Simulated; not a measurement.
## Molecular dynamics of CH₉NSSi (part 1 of 4)

The run: molecular dynamics of CH₉NSSi. Method and program: RKS B3LYP-D4/def2-SVP.

It belongs to a series of runs on one base structure; here: dynamics from the highest image of the converged band. Figures and captions count atoms from 1; the log counts them from 0 in places.

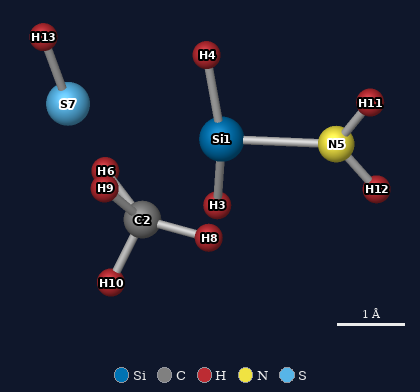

Figure 1. The structure as given in the input (ball-and-stick view, seen at a tilt; atoms are numbered from 1 in the order of the input). Bond lengths as drawn: C–H 1.10 to 1.35 Å, H–N 1.02 Å, H–S 1.35 Å, H–Si 1.49 Å and N–Si 1.73 Å.

Input file
```yaml
crystal:
  periodic: [false, false, false]
  atoms:
    - { symbol: Si, position_ang: [-0.221869, 0.554951, -0.35367] }
    - { symbol: C, position_ang: [0.197256, -1.277734, 0.683292] }
    - { symbol: H, position_ang: [-1.609668, 0.654125, 0.180164] }
    - { symbol: H, position_ang: [1.215377, 0.878113, -0.575758] }
    - { symbol: "N", position_ang: [-0.649434, 0.396046, -2.020718] }
    - { symbol: H, position_ang: [0.219645, -0.086189, 1.308477] }
    - { symbol: S, position_ang: [0.193595, 1.559946, 1.970507] }
    - { symbol: H, position_ang: [-0.032129, -1.720298, -0.302813] }
    - { symbol: H, position_ang: [1.233249, -1.559216, 0.924546] }
    - { symbol: H, position_ang: [-0.512248, -1.724116, 1.396698] }
    - { symbol: H, position_ang: [0.025335, 0.406491, -2.779448] }
    - { symbol: H, position_ang: [-1.603478, 0.272882, -2.346195] }
    - { symbol: H, position_ang: [1.544365, 1.645001, 1.91482] }
basis:
  gaussian: { orbitals: def2-SVP }
hamiltonian:
  xc: b3lyp
  dispersion: d4
md:
  timestep: 0.5
  n_steps: 200
  ensemble: nve
  temperature: 300.0
  initial_velocities: maxwell_boltzmann
  seed: 4140
```

Launched with:
```bash
dft run input.yaml --threads 2 --pin off --max-ram 3072MiB --backend cpu --events-out ev --progress --plain --runs-dir out
```

The program's output
```
Engine: dft, x86_64-unknown-linux-gnu
Functional definition: B3LYP
  parameter a0 = 0.2
  parameter ax = 0.72
  parameter ac = 0.81
  exchange = (1 - a0 - ax)*slater_x + ax*b88_x + a0*exact_x
  correlation = (1 - ac)*vwn_rpa_c + ac*lyp_c
1164 factors; integrals over basis functions are off by at most 5.1e-4 eV
mean field evaluation 1: about -21369.2620 eV, gradient 6.6e1 eV
mean field evaluation 2: about -21355.7301 eV, gradient 9.6e1 eV
mean field evaluation 4: about -21378.5865 eV, gradient 5.1e0 eV
mean field evaluation 8: about -21378.6611 eV, gradient 9.0e-2 eV
mean field evaluation 16: about -21378.6611 eV, gradient 4.1e-5 eV
mean field -21378.66112571 eV, -785.6513053927 hartree, gradient 4.1e-5 eV, S^2 0.000000; 0 other end points of the search recorded, 0 dependent functions left out
the calculation of the forces begins
reference -21378.66138991 eV, -785.6513151019 hartree; 26, 26 occupied and 83, 83 virtual orbitals, 1164 factors
md step     0: t =     0.00 fs  T =   300.0 K  F+E_penalty+E_count = -21379.10061690 eV  E_kin = 0.426558 eV  conserved = -21378.67405890 eV  (25 SCF iters)
these checks for a lower state are left out or cut short: starts, cluster_reference, orbital_swaps, neighbouring_geometries, increment
1164 factors; integrals over basis functions are off by at most 5.3e-4 eV
mean field -21378.65750117 eV, -785.6511721936 hartree, gradient 5.8e-5 eV, S^2 0.000000; 0 other end points of the search recorded, 0 dependent functions left out
the calculation of the forces begins
reference -21378.65776554 eV, -785.6511819091 hartree; 26, 26 occupied and 83, 83 virtual orbitals, 1164 factors
md step     1: t =     0.50 fs  T =   297.4 K  F+E_penalty+E_count = -21379.09682975 eV  E_kin = 0.422816 eV  conserved = -21378.67401354 eV  (27 SCF iters, 3 dispersion substeps)
[... from here on the SCF iterations and repeated set-up lines of each step are left out, up to the last step ...]
md step     2: t =     1.00 fs  T =   290.1 K  F+E_penalty+E_count = -21379.08635742 eV  E_kin = 0.412463 eV  conserved = -21378.67389420 eV  (27 SCF iters, 3 dispersion substeps)
md step     3: t =     1.50 fs  T =   279.5 K  F+E_penalty+E_count = -21379.07108725 eV  E_kin = 0.397351 eV  conserved = -21378.67373637 eV  (26 SCF iters, 3 dispersion substeps)
md step     4: t =     2.00 fs  T =   267.2 K  F+E_penalty+E_count = -21379.05353425 eV  E_kin = 0.379955 eV  conserved = -21378.67357898 eV  (26 SCF iters, 3 dispersion substeps)
md step     5: t =     2.50 fs  T =   255.1 K  F+E_penalty+E_count = -21379.03621504 eV  E_kin = 0.362759 eV  conserved = -21378.67345643 eV  (26 SCF iters, 3 dispersion substeps)
md step     6: t =     3.00 fs  T =   244.6 K  F+E_penalty+E_count = -21379.02110713 eV  E_kin = 0.347717 eV  conserved = -21378.67338977 eV  (26 SCF iters, 3 dispersion substeps)
md step     7: t =     3.50 fs  T =   236.3 K  F+E_penalty+E_count = -21379.00931710 eV  E_kin = 0.335935 eV  conserved = -21378.67338186 eV  (26 SCF iters, 3 dispersion substeps)
md step     8: t =     4.00 fs  T =   230.4 K  F+E_penalty+E_count = -21379.00101362 eV  E_kin = 0.327591 eV  conserved = -21378.67342232 eV  (26 SCF iters, 3 dispersion substeps)
md step     9: t =     4.50 fs  T =   226.5 K  F+E_penalty+E_count = -21378.99559430 eV  E_kin = 0.322105 eV  conserved = -21378.67348969 eV  (26 SCF iters, 3 dispersion substeps)
md step    10: t =     5.00 fs  T =   224.0 K  F+E_penalty+E_count = -21378.99202399 eV  E_kin = 0.318466 eV  conserved = -21378.67355835 eV  (25 SCF iters, 3 dispersion substeps)
md step    11: t =     5.50 fs  T =   222.0 K  F+E_penalty+E_count = -21378.98924211 eV  E_kin = 0.315638 eV  conserved = -21378.67360378 eV  (26 SCF iters, 3 dispersion substeps)
md step    12: t =     6.00 fs  T =   220.1 K  F+E_penalty+E_count = -21378.98654048 eV  E_kin = 0.312929 eV  conserved = -21378.67361174 eV  (27 SCF iters, 3 dispersion substeps)
md step    13: t =     6.50 fs  T =   218.2 K  F+E_penalty+E_count = -21378.98379861 eV  E_kin = 0.310218 eV  conserved = -21378.67358068 eV  (26 SCF iters, 3 dispersion substeps)
md step    14: t =     7.00 fs  T =   216.6 K  F+E_penalty+E_count = -21378.98149802 eV  E_kin = 0.307973 eV  conserved = -21378.67352537 eV  (26 SCF iters, 3 dispersion substeps)
md step    15: t =     7.50 fs  T =   215.9 K  F+E_penalty+E_count = -21378.98047677 eV  E_kin = 0.307001 eV  conserved = -21378.67347597 eV  (27 SCF iters, 3 dispersion substeps)
md step    16: t =     8.00 fs  T =   216.6 K  F+E_penalty+E_count = -21378.98148099 eV  E_kin = 0.308019 eV  conserved = -21378.67346176 eV  (26 SCF iters, 3 dispersion substeps)
md step    17: t =     8.50 fs  T =   218.9 K  F+E_penalty+E_count = -21378.98471196 eV  E_kin = 0.311213 eV  conserved = -21378.67349847 eV  (27 SCF iters, 3 dispersion substeps)
md step    18: t =     9.00 fs  T =   222.3 K  F+E_penalty+E_count = -21378.98959213 eV  E_kin = 0.316015 eV  conserved = -21378.67357762 eV  (27 SCF iters, 3 dispersion substeps)
md step    19: t =     9.50 fs  T =   225.9 K  F+E_penalty+E_count = -21378.99489848 eV  E_kin = 0.321229 eV  conserved = -21378.67366909 eV  (27 SCF iters, 3 dispersion substeps)
md step    20: t =    10.00 fs  T =   228.9 K  F+E_penalty+E_count = -21378.99921766 eV  E_kin = 0.325481 eV  conserved = -21378.67373688 eV  (26 SCF iters, 3 dispersion substeps)
md step    21: t =    10.50 fs  T =   230.5 K  F+E_penalty+E_count = -21379.00150192 eV  E_kin = 0.327747 eV  conserved = -21378.67375508 eV  (26 SCF iters, 3 dispersion substeps)
md step    22: t =    11.00 fs  T =   230.5 K  F+E_penalty+E_count = -21379.00147508 eV  E_kin = 0.327758 eV  conserved = -21378.67371731 eV  (25 SCF iters, 3 dispersion substeps)
md step    23: t =    11.50 fs  T =   229.3 K  F+E_penalty+E_count = -21378.99973609 eV  E_kin = 0.326099 eV  conserved = -21378.67363718 eV  (26 SCF iters, 3 dispersion substeps)
md step    24: t =    12.00 fs  T =   227.9 K  F+E_penalty+E_count = -21378.99755383 eV  E_kin = 0.324013 eV  conserved = -21378.67354094 eV  (26 SCF iters, 3 dispersion substeps)
md step    25: t =    12.50 fs  T =   227.2 K  F+E_penalty+E_count = -21378.99645995 eV  E_kin = 0.323002 eV  conserved = -21378.67345801 eV  (26 SCF iters, 3 dispersion substeps)
md step    26: t =    13.00 fs  T =   228.1 K  F+E_penalty+E_count = -21378.99778768 eV  E_kin = 0.324375 eV  conserved = -21378.67341226 eV  (25 SCF iters, 3 dispersion substeps)
md step    27: t =    13.50 fs  T =   231.3 K  F+E_penalty+E_count = -21379.00229465 eV  E_kin = 0.328879 eV  conserved = -21378.67341583 eV  (26 SCF iters, 3 dispersion substeps)
md step    28: t =    14.00 fs  T =   236.7 K  F+E_penalty+E_count = -21379.00996757 eV  E_kin = 0.336501 eV  conserved = -21378.67346683 eV  (27 SCF iters, 3 dispersion substeps)
md step    29: t =    14.50 fs  T =   243.7 K  F+E_penalty+E_count = -21379.02004876 eV  E_kin = 0.346498 eV  conserved = -21378.67355048 eV  (26 SCF iters, 3 dispersion substeps)
md step    30: t =    15.00 fs  T =   251.5 K  F+E_penalty+E_count = -21379.03126694 eV  E_kin = 0.357623 eV  conserved = -21378.67364356 eV  (26 SCF iters, 3 dispersion substeps)
md step    31: t =    15.50 fs  T =   259.2 K  F+E_penalty+E_count = -21379.04220644 eV  E_kin = 0.368487 eV  conserved = -21378.67371966 eV  (26 SCF iters, 3 dispersion substeps)
md step    32: t =    16.00 fs  T =   265.8 K  F+E_penalty+E_count = -21379.05172642 eV  E_kin = 0.377971 eV  conserved = -21378.67375526 eV  (25 SCF iters, 3 dispersion substeps)
md step    33: t =    16.50 fs  T =   271.2 K  F+E_penalty+E_count = -21379.05933165 eV  E_kin = 0.385595 eV  conserved = -21378.67373651 eV  (26 SCF iters, 3 dispersion substeps)
md step    34: t =    17.00 fs  T =   275.5 K  F+E_penalty+E_count = -21379.06538989 eV  E_kin = 0.391727 eV  conserved = -21378.67366297 eV  (26 SCF iters, 3 dispersion substeps)
md step    35: t =    17.50 fs  T =   279.6 K  F+E_penalty+E_count = -21379.07111042 eV  E_kin = 0.397555 eV  conserved = -21378.67355519 eV  (26 SCF iters, 3 dispersion substeps)
md step    36: t =    18.00 fs  T =   284.7 K  F+E_penalty+E_count = -21379.07822074 eV  E_kin = 0.404771 eV  conserved = -21378.67344942 eV  (26 SCF iters, 3 dispersion substeps)
md step    37: t =    18.50 fs  T =   291.9 K  F+E_penalty+E_count = -21379.08840323 eV  E_kin = 0.415019 eV  conserved = -21378.67338413 eV  (26 SCF iters, 3 dispersion substeps)
md step    38: t =    19.00 fs  T =   301.9 K  F+E_penalty+E_count = -21379.10268520 eV  E_kin = 0.429299 eV  conserved = -21378.67338571 eV  (26 SCF iters, 3 dispersion substeps)
md step    39: t =    19.50 fs  T =   314.8 K  F+E_penalty+E_count = -21379.12103890 eV  E_kin = 0.447585 eV  conserved = -21378.67345374 eV  (26 SCF iters, 3 dispersion substeps)
md step    40: t =    20.00 fs  T =   329.7 K  F+E_penalty+E_count = -21379.14239448 eV  E_kin = 0.468834 eV  conserved = -21378.67356006 eV  (28 SCF iters, 3 dispersion substeps)
md step    41: t =    20.50 fs  T =   345.6 K  F+E_penalty+E_count = -21379.16506653 eV  E_kin = 0.491402 eV  conserved = -21378.67366413 eV  (27 SCF iters, 3 dispersion substeps)
md step    42: t =    21.00 fs  T =   361.3 K  F+E_penalty+E_count = -21379.18738578 eV  E_kin = 0.513656 eV  conserved = -21378.67372983 eV  (27 SCF iters, 3 dispersion substeps)
md step    43: t =    21.50 fs  T =   375.9 K  F+E_penalty+E_count = -21379.20826425 eV  E_kin = 0.534525 eV  conserved = -21378.67373918 eV  (27 SCF iters, 3 dispersion substeps)
md step    44: t =    22.00 fs  T =   389.5 K  F+E_penalty+E_count = -21379.22748693 eV  E_kin = 0.553791 eV  conserved = -21378.67369561 eV  (27 SCF iters, 3 dispersion substeps)
md step    45: t =    22.50 fs  T =   402.3 K  F+E_penalty+E_count = -21379.24566957 eV  E_kin = 0.572050 eV  conserved = -21378.67361980 eV  (27 SCF iters, 3 dispersion substeps)
md step    46: t =    23.00 fs  T =   415.2 K  F+E_penalty+E_count = -21379.26394407 eV  E_kin = 0.590404 eV  conserved = -21378.67354010 eV  (27 SCF iters, 3 dispersion substeps)
md step    47: t =    23.50 fs  T =   429.0 K  F+E_penalty+E_count = -21379.28351191 eV  E_kin = 0.610028 eV  conserved = -21378.67348423 eV  (27 SCF iters, 3 dispersion substeps)
md step    48: t =    24.00 fs  T =   444.3 K  F+E_penalty+E_count = -21379.30522093 eV  E_kin = 0.631752 eV  conserved = -21378.67346885 eV  (27 SCF iters, 3 dispersion substeps)
md step    49: t =    24.50 fs  T =   461.2 K  F+E_penalty+E_count = -21379.32931163 eV  E_kin = 0.655818 eV  conserved = -21378.67349350 eV  (27 SCF iters, 3 dispersion substeps)
md step    50: t =    25.00 fs  T =   479.6 K  F+E_penalty+E_count = -21379.35541357 eV  E_kin = 0.681870 eV  conserved = -21378.67354332 eV  (26 SCF iters, 3 dispersion substeps)
md step    51: t =    25.50 fs  T =   498.8 K  F+E_penalty+E_count = -21379.38277163 eV  E_kin = 0.709176 eV  conserved = -21378.67359515 eV  (26 SCF iters, 3 dispersion substeps)
md step    52: t =    26.00 fs  T =   518.3 K  F+E_penalty+E_count = -21379.41060474 eV  E_kin = 0.736978 eV  conserved = -21378.67362656 eV  (26 SCF iters, 3 dispersion substeps)
md step    53: t =    26.50 fs  T =   537.9 K  F+E_penalty+E_count = -21379.43845754 eV  E_kin = 0.764834 eV  conserved = -21378.67362347 eV  (26 SCF iters, 3 dispersion substeps)
md step    54: t =    27.00 fs  T =   557.6 K  F+E_penalty+E_count = -21379.46642017 eV  E_kin = 0.792835 eV  conserved = -21378.67358538 eV  (26 SCF iters, 3 dispersion substeps)
md step    55: t =    27.50 fs  T =   577.8 K  F+E_penalty+E_count = -21379.49513315 eV  E_kin = 0.821607 eV  conserved = -21378.67352661 eV  (26 SCF iters, 3 dispersion substeps)
md step    56: t =    28.00 fs  T =   599.3 K  F+E_penalty+E_count = -21379.52555560 eV  E_kin = 0.852082 eV  conserved = -21378.67347397 eV  (26 SCF iters, 3 dispersion substeps)
md step    57: t =    28.50 fs  T =   622.5 K  F+E_penalty+E_count = -21379.55854474 eV  E_kin = 0.885087 eV  conserved = -21378.67345778 eV  (26 SCF iters, 3 dispersion substeps)
md step    58: t =    29.00 fs  T =   647.7 K  F+E_penalty+E_count = -21379.59438476 eV  E_kin = 0.920886 eV  conserved = -21378.67349916 eV  (26 SCF iters, 3 dispersion substeps)
md step    59: t =    29.50 fs  T =   674.4 K  F+E_penalty+E_count = -21379.63246328 eV  E_kin = 0.958865 eV  conserved = -21378.67359837 eV  (26 SCF iters, 3 dispersion substeps)
md step    60: t =    30.00 fs  T =   701.6 K  F+E_penalty+E_count = -21379.67127225 eV  E_kin = 0.997541 eV  conserved = -21378.67373091 eV  (26 SCF iters, 3 dispersion substeps)
md step    61: t =    30.50 fs  T =   727.9 K  F+E_penalty+E_count = -21379.70878289 eV  E_kin = 1.034926 eV  conserved = -21378.67385690 eV  (26 SCF iters, 3 dispersion substeps)
md step    62: t =    31.00 fs  T =   751.9 K  F+E_penalty+E_count = -21379.74306144 eV  E_kin = 1.069125 eV  conserved = -21378.67393691 eV  (28 SCF iters, 3 dispersion substeps)
md step    63: t =    31.50 fs  T =   772.9 K  F+E_penalty+E_count = -21379.77288245 eV  E_kin = 1.098936 eV  conserved = -21378.67394652 eV  (25 SCF iters, 3 dispersion substeps)
md step    64: t =    32.00 fs  T =   790.7 K  F+E_penalty+E_count = -21379.79811375 eV  E_kin = 1.124231 eV  conserved = -21378.67388311 eV  (26 SCF iters, 3 dispersion substeps)
md step    65: t =    32.50 fs  T =   806.0 K  F+E_penalty+E_count = -21379.81976560 eV  E_kin = 1.146001 eV  conserved = -21378.67376463 eV  (26 SCF iters, 3 dispersion substeps)
md step    66: t =    33.00 fs  T =   820.1 K  F+E_penalty+E_count = -21379.83972206 eV  E_kin = 1.166102 eV  conserved = -21378.67362023 eV  (26 SCF iters, 3 dispersion substeps)
md step    67: t =    33.50 fs  T =   834.7 K  F+E_penalty+E_count = -21379.86026599 eV  E_kin = 1.186780 eV  conserved = -21378.67348603 eV  (26 SCF iters, 3 dispersion substeps)
md step    68: t =    34.00 fs  T =   851.1 K  F+E_penalty+E_count = -21379.88351770 eV  E_kin = 1.210124 eV  conserved = -21378.67339342 eV  (26 SCF iters, 3 dispersion substeps)
md step    69: t =    34.50 fs  T =   870.4 K  F+E_penalty+E_count = -21379.91094209 eV  E_kin = 1.237580 eV  conserved = -21378.67336196 eV  (26 SCF iters, 3 dispersion substeps)
md step    70: t =    35.00 fs  T =   893.0 K  F+E_penalty+E_count = -21379.94305014 eV  E_kin = 1.269659 eV  conserved = -21378.67339123 eV  (26 SCF iters, 3 dispersion substeps)
md step    71: t =    35.50 fs  T =   918.5 K  F+E_penalty+E_count = -21379.97938958 eV  E_kin = 1.305924 eV  conserved = -21378.67346533 eV  (26 SCF iters, 3 dispersion substeps)
md step    72: t =    36.00 fs  T =   946.1 K  F+E_penalty+E_count = -21380.01880182 eV  E_kin = 1.345245 eV  conserved = -21378.67355714 eV  (26 SCF iters, 3 dispersion substeps)
md step    73: t =    36.50 fs  T =   974.9 K  F+E_penalty+E_count = -21380.05984950 eV  E_kin = 1.386212 eV  conserved = -21378.67363781 eV  (26 SCF iters, 3 dispersion substeps)
md step    74: t =    37.00 fs  T =  1004.0 K  F+E_penalty+E_count = -21380.10126275 eV  E_kin = 1.427575 eV  conserved = -21378.67368736 eV  (25 SCF iters, 3 dispersion substeps)
md step    75: t =    37.50 fs  T =  1032.8 K  F+E_penalty+E_count = -21380.14226437 eV  E_kin = 1.468566 eV  conserved = -21378.67369820 eV  (25 SCF iters, 3 dispersion substeps)
md step    76: t =    38.00 fs  T =  1061.3 K  F+E_penalty+E_count = -21380.18269713 eV  E_kin = 1.509022 eV  conserved = -21378.67367520 eV  (25 SCF iters, 3 dispersion substeps)
md step    77: t =    38.50 fs  T =  1089.6 K  F+E_penalty+E_count = -21380.22293678 eV  E_kin = 1.549302 eV  conserved = -21378.67363523 eV  (25 SCF iters, 3 dispersion substeps)
md step    78: t =    39.00 fs  T =  1118.3 K  F+E_penalty+E_count = -21380.26362192 eV  E_kin = 1.590021 eV  conserved = -21378.67360104 eV  (26 SCF iters, 3 dispersion substeps)
md step    79: t =    39.50 fs  T =  1147.6 K  F+E_penalty+E_count = -21380.30529411 eV  E_kin = 1.631701 eV  conserved = -21378.67359294 eV  (26 SCF iters, 3 dispersion substeps)
md step    80: t =    40.00 fs  T =  1177.7 K  F+E_penalty+E_count = -21380.34808042 eV  E_kin = 1.674460 eV  conserved = -21378.67361994 eV  (26 SCF iters, 3 dispersion substeps)
md step    81: t =    40.50 fs  T =  1208.2 K  F+E_penalty+E_count = -21380.39155162 eV  E_kin = 1.717876 eV  conserved = -21378.67367569 eV  (26 SCF iters, 3 dispersion substeps)
md step    82: t =    41.00 fs  T =  1238.6 K  F+E_penalty+E_count = -21380.43481993 eV  E_kin = 1.761079 eV  conserved = -21378.67374126 eV  (26 SCF iters, 3 dispersion substeps)
md step    83: t =    41.50 fs  T =  1268.1 K  F+E_penalty+E_count = -21380.47683402 eV  E_kin = 1.803041 eV  conserved = -21378.67379342 eV  (26 SCF iters, 3 dispersion substeps)
md step    84: t =    42.00 fs  T =  1296.1 K  F+E_penalty+E_count = -21380.51674117 eV  E_kin = 1.842927 eV  conserved = -21378.67381466 eV  (26 SCF iters, 3 dispersion substeps)
md step    85: t =    42.50 fs  T =  1322.5 K  F+E_penalty+E_count = -21380.55416668 eV  E_kin = 1.880368 eV  conserved = -21378.67379906 eV  (26 SCF iters, 3 dispersion substeps)
md step    86: t =    43.00 fs  T =  1347.2 K  F+E_penalty+E_count = -21380.58931489 eV  E_kin = 1.915562 eV  conserved = -21378.67375316 eV  (25 SCF iters, 3 dispersion substeps)
md step    87: t =    43.50 fs  T =  1370.9 K  F+E_penalty+E_count = -21380.62287078 eV  E_kin = 1.949177 eV  conserved = -21378.67369356 eV  (25 SCF iters, 3 dispersion substeps)
md step    88: t =    44.00 fs  T =  1394.0 K  F+E_penalty+E_count = -21380.65574008 eV  E_kin = 1.982098 eV  conserved = -21378.67364198 eV  (25 SCF iters, 3 dispersion substeps)
md step    89: t =    44.50 fs  T =  1417.2 K  F+E_penalty+E_count = -21380.68870917 eV  E_kin = 2.015091 eV  conserved = -21378.67361842 eV  (26 SCF iters, 3 dispersion substeps)
md step    90: t =    45.00 fs  T =  1440.7 K  F+E_penalty+E_count = -21380.72213862 eV  E_kin = 2.048506 eV  conserved = -21378.67363240 eV  (25 SCF iters, 3 dispersion substeps)
md step    91: t =    45.50 fs  T =  1464.4 K  F+E_penalty+E_count = -21380.75581871 eV  E_kin = 2.082141 eV  conserved = -21378.67367741 eV  (25 SCF iters, 3 dispersion substeps)
md step    92: t =    46.00 fs  T =  1487.7 K  F+E_penalty+E_count = -21380.78906824 eV  E_kin = 2.115335 eV  conserved = -21378.67373289 eV  (26 SCF iters, 3 dispersion substeps)
md step    93: t =    46.50 fs  T =  1510.2 K  F+E_penalty+E_count = -21380.82105220 eV  E_kin = 2.147280 eV  conserved = -21378.67377222 eV  (26 SCF iters, 3 dispersion substeps)
md step    94: t =    47.00 fs  T =  1531.4 K  F+E_penalty+E_count = -21380.85119197 eV  E_kin = 2.177418 eV  conserved = -21378.67377421 eV  (26 SCF iters, 3 dispersion substeps)
md step    95: t =    47.50 fs  T =  1551.3 K  F+E_penalty+E_count = -21380.87949577 eV  E_kin = 2.205765 eV  conserved = -21378.67373101 eV  (26 SCF iters, 3 dispersion substeps)
md step    96: t =    48.00 fs  T =  1570.5 K  F+E_penalty+E_count = -21380.90668087 eV  E_kin = 2.233031 eV  conserved = -21378.67364999 eV  (26 SCF iters, 3 dispersion substeps)
md step    97: t =    48.50 fs  T =  1589.8 K  F+E_penalty+E_count = -21380.93404564 eV  E_kin = 2.260492 eV  conserved = -21378.67355389 eV  (26 SCF iters, 3 dispersion substeps)
md step    98: t =    49.00 fs  T =  1610.3 K  F+E_penalty+E_count = -21380.96312063 eV  E_kin = 2.289648 eV  conserved = -21378.67347311 eV  (26 SCF iters, 3 dispersion substeps)
```

The B3LYP-D4/def2-SVP dynamics run behind this (13 atoms in its input) took 5 min of wall time on 2 threads of Intel Xeon 6975P-C (Granite Rapids), with a peak memory of 0.25 GiB. The host was shared with other jobs. The program was a development build.
